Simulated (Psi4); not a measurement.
## Single-point calculation of PbSe

PbSe, computed with CCSD/def2-SVPD, RHF, core potentials def2 (Psi4 1.11).

The geometry comes from this level: GFN2-xTB.

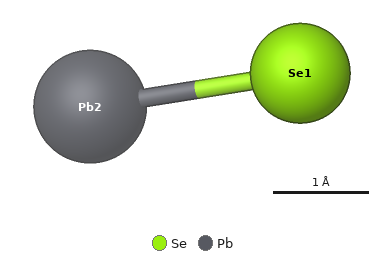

*The structure as given in the input (ball-and-stick view, seen at a tilt; atoms are numbered from 1 in the order of the input). Sticks mark near contacts.*

Input file (pbse.py):
```python
import psi4

psi4.set_memory(1600000000)
psi4.set_num_threads(1)
psi4.set_output_file('run.log', False)

m = psi4.geometry("""
0 1
Se     0.000000     0.000000     0.000000
Pb     0.000000     0.000000     2.392190
units angstrom
symmetry c1
""")

psi4.set_options({
    'basis': 'def2-SVPD',
    'scf_type': 'pk',
    'num_frozen_docc': 13,
    'guess': 'gwh',
})

result, w = psi4.energy('ccsd', return_wfn=True)
print(f'ccsd energy: {result:.10f} Eh')
```

Run on 1 thread of AMD EPYC (Zen 5), 64 GiB of memory available, shared host.

Launch command:
```bash
python pbse.py
```

What the program printed:
```
h
    h
    h

    -----------------------------------------------------------------------

    Memory:     1.5 GiB
    Threads:    1
                ecpint, einsums, f̶o̶r̶t̶e̶, gauxc, gcp, g̶d̶m̶a̶, geometric, g̶p̶u̶_̶d̶f̶c̶c̶,
                i̶n̶t̶e̶g̶r̶a̶t̶o̶r̶x̶x̶, i̶p̶i̶, libefp, m̶d̶i̶, m̶p̶2̶d̶, m̶r̶c̶c̶, ooo,
                o̶p̶e̶n̶f̶e̶r̶m̶i̶o̶n̶p̶s̶i̶4̶, pcmsolver, p̶s̶i̶4̶f̶o̶c̶k̶c̶i̶, p̶s̶i̶x̶a̶s̶,
                p̶y̶e̶i̶n̶s̶u̶m̶s̶, r̶e̶s̶p̶, s̶i̶m̶i̶n̶t̶, s̶n̶s̶m̶p̶2̶,
                v̶2̶r̶d̶m̶_̶c̶a̶s̶s̶c̶f̶

   => Loading Basis Set <=

    Name: DEF2-SVPD
    Role: ORBITAL
    Keyword: BASIS

    !!!  WARNING: ECP capability is in beta. Please check occupations closely.  !!!

         ---------------------------------------------------------
                                   SCF
                              RHF Reference
                        1 Threads,   1525 MiB Core
         ---------------------------------------------------------

  ==> Geometry <==

    Molecular point group: c1
    Full point group: C_inf_v

    Geometry (in Angstrom), charge = 0, multiplicity = 1:

       Center              X                  Y                   Z               Mass
    ------------   -----------------  -----------------  -----------------  -----------------
         SE           0.000000000000     0.000000000000    -1.728139854492    79.916521800000
         PB           0.000000000000     0.000000000000     0.664050145508   207.976652500000

  Running in c1 symmetry.

  Rotational constants: A = ************  B =      0.05103  C =      0.05103 [cm^-1]
  Rotational constants: A = ************  B =   1529.69930  C =   1529.69930 [MHz]
  Nuclear repulsion =  165.465349149172994

  Charge       = 0
  Multiplicity = 1
  Electrons    = 56
  Nalpha       = 28
  Nbeta        = 28

  ==> Algorithm <==

  SCF Algorithm Type is PK.
  DIIS enabled.
  MOM disabled.
  Fractional occupation disabled.
  Guess Type is GWH.
  Energy threshold   = 1.00e-08
  Density threshold  = 1.00e-08
  Integral threshold = 1.00e-12

  ==> Primary Basis <==

  Basis Set: DEF2-SVPD
    Blend: DEF2-SVPD
    Number of shells: 27
    Number of basis functions: 73
    Number of Cartesian functions: 80
    Spherical Harmonics?: true
    Max angular momentum: 2

  Core potential: DEF2-SVPD
    Number of shells: 4
    Number of ECP primitives: 18
    Number of ECP core electrons: 60
    Max angular momentum: 3

  ==> Integral Setup <==

  Using in-core PK algorithm.
   Calculation information:
      Number of atoms:                   2
      Number of AO shells:              27
      Number of primitives:             58
      Number of atomic orbitals:        80
      Number of basis functions:        73

      Integral cutoff                 1.00e-12
      Number of threads:                 1

  Performing in-core PK
  Using 7298102 doubles for integral storage.
  We computed 69230 shell quartets total.
  Whereas there are 71631 unique shell quartets.

  ==> DiskJK: Disk-Based J/K Matrices <==

    J tasked:                  Yes
    K tasked:                  Yes
    wK tasked:                  No
    Memory [MiB]:             1144
    Schwarz Cutoff:          1E-12

  Minimum eigenvalue in the overlap matrix is 3.7012966160E-03.
  Reciprocal condition number of the overlap matrix is 8.0453659326E-04.
    Using symmetric orthogonalization.

  ==> Pre-Iterations <==

  SCF Guess: Generalized Wolfsberg-Helmholtz applied to core Hamiltonian.

   -------------------------------------------------------
    Irrep   Nso     Nmo     Nalpha   Nbeta   Ndocc  Nsocc
   -------------------------------------------------------
     A         73      73      28      28      28       0
   -------------------------------------------------------
    Total      73      73      28      28      28       0
   -------------------------------------------------------

  ==> Iterations <==

                        Total Energy        Delta E     RMS |[F,P]|

   @RHF iter   1: -2538.80210035690379   -2.53880e+03   5.32133e-01 ADIIS
   @RHF iter   2: -2581.23581363052517   -4.24337e+01   4.60816e-02 DIIS/ADIIS
   @RHF iter   3: -2529.93933741257479    5.12965e+01   8.70970e-02 DIIS/ADIIS
   @RHF iter   4: -2590.08819457428990   -6.01489e+01   1.64560e-02 DIIS/ADIIS
   @RHF iter   5: -2591.29744702282369   -1.20925e+00   6.14959e-03 DIIS/ADIIS
   @RHF iter   6: -2591.38307666692890   -8.56296e-02   3.67315e-03 DIIS/ADIIS
   @RHF iter   7: -2591.43308470143120   -5.00080e-02   4.28243e-04 DIIS/ADIIS
   @RHF iter   8: -2591.43445948376211   -1.37478e-03   9.88990e-05 DIIS
   @RHF iter   9: -2591.43453573030365   -7.62465e-05   4.00305e-05 DIIS
   @RHF iter  10: -2591.43454553715719   -9.80685e-06   1.43054e-05 DIIS
   @RHF iter  11: -2591.43454653807976   -1.00092e-06   7.55453e-06 DIIS
   @RHF iter  12: -2591.43454700280654   -4.64727e-07   1.21453e-06 DIIS
   @RHF iter  13: -2591.43454703216912   -2.93626e-08   2.43955e-07 DIIS
   @RHF iter  14: -2591.43454703313819   -9.69067e-10   6.11763e-08 DIIS
   @RHF iter  15: -2591.43454703317911   -4.09273e-11   8.78417e-09 DIIS
  Energy and wave function converged.

  ==> Post-Iterations <==

    Orbital Energies [Eh]
    ---------------------

    Doubly Occupied:

       1A   -460.754129     2A    -60.581331     3A    -54.197428
       4A    -54.197183     5A    -54.197183     6A     -8.861328
       7A     -6.597079     8A     -6.593998     9A     -6.593998
      10A     -6.215943    11A     -3.901495    12A     -3.901495
      13A     -3.894222    14A     -2.584338    15A     -2.582912
      16A     -2.582912    17A     -2.580453    18A     -2.580453
      19A     -1.124762    20A     -1.122916    21A     -1.122916
      22A     -1.115874    23A     -1.115874    24A     -0.840944
      25A     -0.587185    26A     -0.338749    27A     -0.323072
      28A     -0.323072

    Virtual:

      29A      0.000110    30A      0.000110    31A      0.053536
      32A      0.080828    33A      0.103722    34A      0.110237
      35A      0.110237    36A      0.131597    37A      0.131597
      38A      0.173886    39A      0.173886    40A      0.189579
      41A      0.223523    42A      0.276392    43A      0.276392
      44A      0.323927    45A      0.325737    46A      0.325737
      47A      0.390279    48A      0.390279    49A      0.462276
      50A      0.522986    51A      0.560821    52A      0.560821
      53A      0.610699    54A      0.610699    55A      0.703764
      56A      0.739991    57A      0.887883    58A      0.887883
      59A      0.909045    60A      0.909045    61A      0.935874
      62A      0.935874    63A      1.001812    64A      1.231220
      65A      3.663632    66A      3.663632    67A      3.689213
      68A      3.689213    69A      3.805487    70A     20.486825
      71A     20.486825    72A     21.475365    73A     56.855867

    Final Occupation by Irrep:
              A
    DOCC [    28 ]
    NA   [    28 ]
    NB   [    28 ]

  @RHF Final Energy: -2591.43454703317911

   => Energetics <=

    Nuclear Repulsion Energy =            165.4653491491729937
    One-Electron Energy =               -4010.9733128506363755
    Two-Electron Energy =                1254.0734166682839259
    Total Energy =                      -2591.4345470331791148

Computation Completed

Properties will be evaluated at   0.000000,   0.000000,   0.000000 [a0]

Properties computed using the SCF density matrix

 Multipole Moments:

 ------------------------------------------------------------------------------------
     Multipole            Electronic (a.u.)      Nuclear  (a.u.)        Total (a.u.)
 ------------------------------------------------------------------------------------

 L = 1.  Multiply by 2.5417464519 to convert [e a0] to [Debye]
 Dipole X            :          0.0000000            0.0000000            0.0000000
 Dipole Y            :         -0.0000000            0.0000000           -0.0000000
 Dipole Z            :         85.3028576          -83.4269711            1.8758865
 Magnitude           :                                                    1.8758865

 ------------------------------------------------------------------------------------

	total time  =          0 seconds =       0.00 minutes
 MINTS: Wrapper to libmints.

   Calculation information:
      Number of threads:                 1
      Number of atoms:                   2
      Number of AO shells:              27
      Number of SO shells:              27
      Number of primitives:             58
      Number of atomic orbitals:        80
      Number of basis functions:        73

      Number of irreps:                  1
      Integral cutoff                 1.00e-12
      Number of functions per irrep: [  73 ]

 OEINTS: Overlap, kinetic, potential, dipole, and quadrupole integrals
         stored in file 35.

      Computing two-electron integrals...done
      Computed 763239 non-zero two-electron integrals.
        Stored in file 33.

	Wfn Parameters:
	--------------------
	Wavefunction         = CCSD
	Number of irreps     = 1
	Number of MOs        = 73
	Number of active MOs = 60
	AO-Basis             = NONE
	Semicanonical        = false
	Reference            = RHF
	Print Level          = 1

	IRREP	# MOs	# FZDC	# DOCC	# SOCC	# VIRT	# FZVR
	-----	-----	------	------	------	------	------
	 A	   73	    13	    15	    0	    45	    0
	Transforming integrals...
	IWL integrals will be deleted.
	(OO|OO)...
	Presorting SO-basis two-electron integrals.
	Sorting File: SO Ints (nn|nn) nbuckets = 1
	Constructing frozen core operators
	Starting first half-transformation.
	Sorting half-transformed integrals.
	First half integral transformation complete.
	Starting second half-transformation.
	Two-electron integral transformation complete.
	(OO|OV)...
	Starting second half-transformation.
	Two-electron integral transformation complete.
	(OO|VV)...
	Starting second half-transformation.
	Two-electron integral transformation complete.
	(OV|OO)...
	Starting first half-transformation.
	Sorting half-transformed integrals.
	First half integral transformation complete.
	Starting second half-transformation.
	Two-electron integral transformation complete.
	(OV|OV)...
	Starting second half-transformation.
	Two-electron integral transformation complete.
	(OV|VV)...
	Starting second half-transformation.
	Two-electron integral transformation complete.
	(VV|OO)...
	Starting first half-transformation.
	Sorting half-transformed integrals.
	First half integral transformation complete.
	Starting second half-transformation.
	Two-electron integral transformation complete.
	(VV|OV)...
	Starting second half-transformation.
	Two-electron integral transformation complete.
	(VV|VV)...
	Starting second half-transformation.
	Two-electron integral transformation complete.
	Frozen core energy     =  -2513.88707741006465

	Size of irrep 0 of <ab|cd> integrals:      4.101 (MW) /     32.805 (MB)
	Total:                                     4.101 (MW) /     32.805 (MB)

	Size of irrep 0 of <ia|bc> integrals:      1.367 (MW) /     10.935 (MB)
	Total:                                     1.367 (MW) /     10.935 (MB)

	Size of irrep 0 of tijab amplitudes:       0.456 (MW) /      3.645 (MB)
	Total:                                     0.456 (MW) /      3.645 (MB)

	Nuclear Rep. energy          =    165.46534914917299
	SCF energy                   =  -2591.43454703317911
	One-electron energy          =   -444.17277528793767
	Two-electron energy          =    201.15995651564680
	Reference energy             =  -2591.43454703318275

	total time  =          0 seconds =       0.00 minutes
            **************************
            *                        *
            *        CCENERGY        *
            *                        *
            **************************

    Nuclear Rep. energy (wfn)     =  165.465349149172994
    SCF energy          (wfn)     = -2591.434547033179115
    Reference energy    (file100) = -2591.434547033182753

    Input parameters:
    -----------------
    Wave function   =     CCSD
    Reference wfn   =     RHF
    Brueckner       =     No
    Memory (Mbytes) =     1600.0
    Maxiter         =     50
    R_Convergence   =     1.0e-07
    E_Convergence   =     1.0e-06
    Restart         =     Yes
    DIIS            =     Yes
    AO Basis        =     NONE
    ABCD            =     NEW
    Cache Level     =     2
    Cache Type      =     LOW
    Print Level     =     1
    Num. of threads =     1
    # Amps to Print =     10
    Print MP2 Amps? =     No
    Analyze T2 Amps =     No
    Print Pair Ener =     No
    Local CC        =     No
    SCS-MP2         =     False
    SCSN-MP2        =     False
    SCS-CCSD        =     False

MP2 correlation energy -0.3303419156298632
                Solving CC Amplitude Equations
                ------------------------------
  Iter             Energy              RMS        T1Diag      D1Diag    New D1Diag    D2Diag
  ----     ---------------------    ---------   ----------  ----------  ----------   --------
     0        -0.330341915629863    0.000e+00    0.000000    0.000000    0.000000    0.159969
     1        -0.320664314145455    9.408e-02    0.013977    0.049828    0.049828    0.157247
     2        -0.330632222500581    4.107e-02    0.013072    0.045598    0.045598    0.169318
     3        -0.334618907897753    2.169e-02    0.017273    0.061840    0.061840    0.176041
     4        -0.333868178185783    7.030e-03    0.018819    0.067678    0.067678    0.178349
     5        -0.334083806182669    3.104e-03    0.019689    0.071163    0.071163    0.179622
     6        -0.334088265259979    7.606e-04    0.019849    0.071802    0.071802    0.179734
     7        -0.334073598049047    2.462e-04    0.019864    0.071865    0.071865    0.179710
     8        -0.334074957172060    7.989e-05    0.019872    0.071898    0.071898    0.179710
     9        -0.334075117440033    2.083e-05    0.019874    0.071905    0.071905    0.179711
    10        -0.334074267952741    5.872e-06    0.019874    0.071905    0.071905    0.179710
    11        -0.334074441691870    2.132e-06    0.019873    0.071904    0.071904    0.179710
    12        -0.334074359136231    9.274e-07    0.019873    0.071905    0.071905    0.179710
    13        -0.334074349474894    2.473e-07    0.019873    0.071905    0.071905    0.179710
    14        -0.334074358173926    6.422e-08    0.019873    0.071905    0.071905    0.179710

    Iterations converged.

    Largest TIA Amplitudes:
             13   1        -0.0692742722
             14   0        -0.0692742722
             11   3         0.0156024960
             11  12         0.0136817298
             13  16        -0.0114898193
             14  17        -0.0114898193
             13  30         0.0101048641
             14  31        -0.0101048641
             12  12        -0.0095142712
             12  27        -0.0082842936

    Largest TIjAb Amplitudes:
     13  13   1   1        -0.0784921180
     14  14   0   0        -0.0784921180
     13  14   1   0        -0.0499005493
     14  13   0   1        -0.0499005493
     11  11   0   0        -0.0379934969
     11  11   1   1        -0.0379934969
     12  12   0   0        -0.0338327745
     12  12   1   1        -0.0338327745
     13  13   1   9        -0.0326788138
     13  13   9   1        -0.0326788138

    SCF energy       (wfn)                    = -2591.434547033179115
    Reference energy (file100)                = -2591.434547033182753

    Opposite-spin MP2 correlation energy      =   -0.225565582250837
    Same-spin MP2 correlation energy          =   -0.104776333379026
    Singles MP2 correlation energy            =   -0.000000000000000
    MP2 correlation energy                    =   -0.330341915629863
      * MP2 total energy                      = -2591.764888948812768

    Opposite-spin CCSD correlation energy     =   -0.239452274160503
    Same-spin CCSD correlation energy         =   -0.094622084013425
    Singles CCSD correlation energy           =    0.000000000000000
    CCSD correlation energy                   =   -0.334074358173926
      * CCSD total energy                     = -2591.768621391356646
```

Standard output:
```
ccsd energy: -2591.7686213914 Eh
```

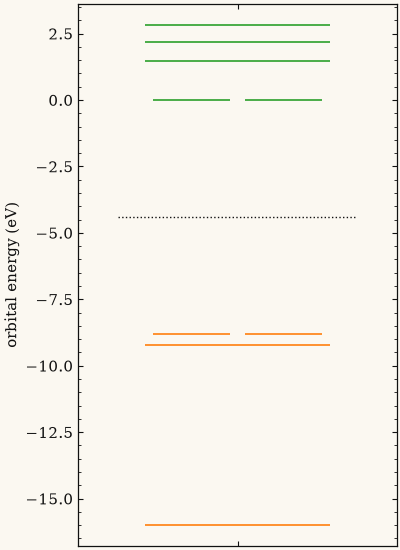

*Orbital energies near the frontier (SCF reference); the dotted line parts filled from empty levels, and levels within 0.02 eV of each other stand side by side.*

Highest filled −8.79 eV, lowest empty 0.00 eV, 8.79 eV apart.

Results in brief:

```json
{"quantity": "outcome", "value": "converged"}
{"quantity": "total energy", "value": "−2591.768621 hartree"}
{"quantity": "SCF energy", "value": "−2591.434547 hartree"}
{"quantity": "MP2 energy", "value": "−2591.764889 hartree"}
{"quantity": "CCSD energy", "value": "−2591.768621 hartree"}
{"quantity": "correlation energy", "value": "−0.334074 hartree"}
{"quantity": "basis functions", "value": "73"}
{"quantity": "T1 diagnostic", "value": "0.020"}
{"quantity": "HOMO of the SCF reference", "value": "−8.79 eV"}
{"quantity": "LUMO of the SCF reference", "value": "0.00 eV"}
{"quantity": "wall time", "value": "6.9 s"}
{"quantity": "peak memory", "value": "0.36 GiB"}
```
